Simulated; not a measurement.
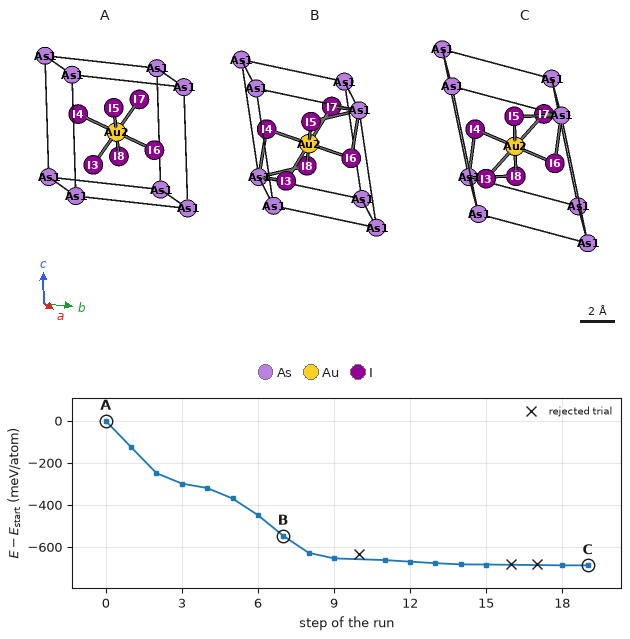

Frames of a relaxation of solid AsAuI6 (built on the KCrF6-148 type type), marked on the history of the run. The picture is a ball-and-stick view of the cell of the calculation, seen slightly off an axis.

Level of theory: DFT, PBEsol, plane waves, PAW.

Input
```yaml
crystal:
  lattice:
    - [5.40735934, 3.12194037, 3.50856271]
    - [-5.40735934, 3.12194037, 3.50856271]
    - [0.0, -6.24388074, 3.50856271]
  atoms:
    - { symbol: As, position: [0.0, 0.0, 0.0] }
    - { symbol: Au, position: [0.5, 0.5, 0.5] }
    - { symbol: I, position: [0.58297754, 0.26425064, 0.21942308] }
    - { symbol: I, position: [0.26425064, 0.21942308, 0.58297754] }
    - { symbol: I, position: [0.78057692, 0.41702246, 0.73574936] }
    - { symbol: I, position: [0.73574936, 0.78057692, 0.41702246] }
    - { symbol: I, position: [0.41702246, 0.73574936, 0.78057692] }
    - { symbol: I, position: [0.21942308, 0.58297754, 0.26425064] }
kpoints:
  mp_grid: { grid: [4, 4, 4] }
hamiltonian:
  xc: pbesol
scf:
  occupations: { method: fermi_dirac, width: 0.03 }
relax:
  f_tol: 0.01
  cell: {}
  max_steps: 120
```

Launched with:
```bash
dft run input.yaml --threads 4 --pin off --max-ram 4608MiB --backend cpu --events-out ev --progress --plain --runs-dir out
```

**Describe the path.**

The run was cut off at its time limit before the relaxation converged, so the last structure is only a point on the way. After 16 accepted moves (19 points after the start) the energy has fallen by 687 meV per atom. Largest force component: 0.91 eV/Å at the start, 0.01 eV/Å at the end. Pressure: 0.06 GPa at the start and 0.03 GPa at the end. The line search rejected the trial steps at points 10, 16, 17 of the run. The largest moves relative to the cell, 0.83 Å, are those of I3, I4, I5, I6, I7 and I8. I5 goes roughly along [1 2 2]. As and Au stay in place. The volume changes by −5.7 %, with a = b = c 7.162 → 7.712 Å (+7.7 %), α 98.0° → 110.8°, β 98.0° → 110.8°, γ 98.0° → 110.8°. Near-neighbour distances that change, for instance: As1–I3 4.313 → 2.865 Å, I3–I7 4.470 → 3.202 Å, Au2–I3 2.628 → 2.816 Å. New bonds form: As1–I3 (4.31 → 2.87 Å), As1–I4 (4.31 → 2.87 Å), As1–I5 (4.31 → 2.87 Å), As1–I6 (4.31 → 2.87 Å). Bond angles that change, for instance: I3–Au2–I5 90.1° → 95.0°, I3–Au2–I4 89.9° → 85.0°. The space group (tolerance 0.01 Å) goes from R-3 (No. 148) to R-3m (No. 166). The run took 5.7 min on 4 threads of Intel(R) Xeon(R) Processor @ 2.50GHz (Skylake/Cascade Lake), on a shared host, peak memory 1.1 GiB. From step 0 to 7: I atoms move most (0.69 Å), volume −19.5 %, energy −546 meV per atom. From step 7 to 19: I atoms move most (0.60 Å), volume +17.1 %, energy −141 meV per atom.

```tsv
step	E − E(0), meV/atom	largest force component, eV/Å	pressure, GPa	volume, Å³/atom	note
0	0.00	0.9116	0.06	44.422	
1	-124.86	0.2565	-2.74	41.175	
2	-248.57	0.2866	-2.07	35.825	
3	-298.01	0.3160	0.45	32.248	
4	-319.20	0.2769	1.14	32.144	
5	-368.97	0.3908	0.94	33.728	
6	-447.94	0.4417	2.29	34.310	
7	-546.28	0.4803	2.24	35.773	
8	-627.18	0.5051	2.16	37.089	
9	-653.70	0.3740	-0.32	37.645	
10	-633.52	0.2239	-1.80	42.097	rejected
11	-661.77	0.2399	0.65	38.727	
12	-669.25	0.0904	0.43	39.088	
13	-676.49	0.0442	0.08	40.379	
14	-682.15	0.1341	-0.47	41.835	
15	-682.89	0.2084	-1.00	42.861	
16	-678.39	0.0634	1.07	40.642	rejected
17	-679.50	0.3862	0.34	42.405	rejected
18	-686.71	0.0187	0.00	41.801	
19	-686.79	0.0103	0.03	41.891
```
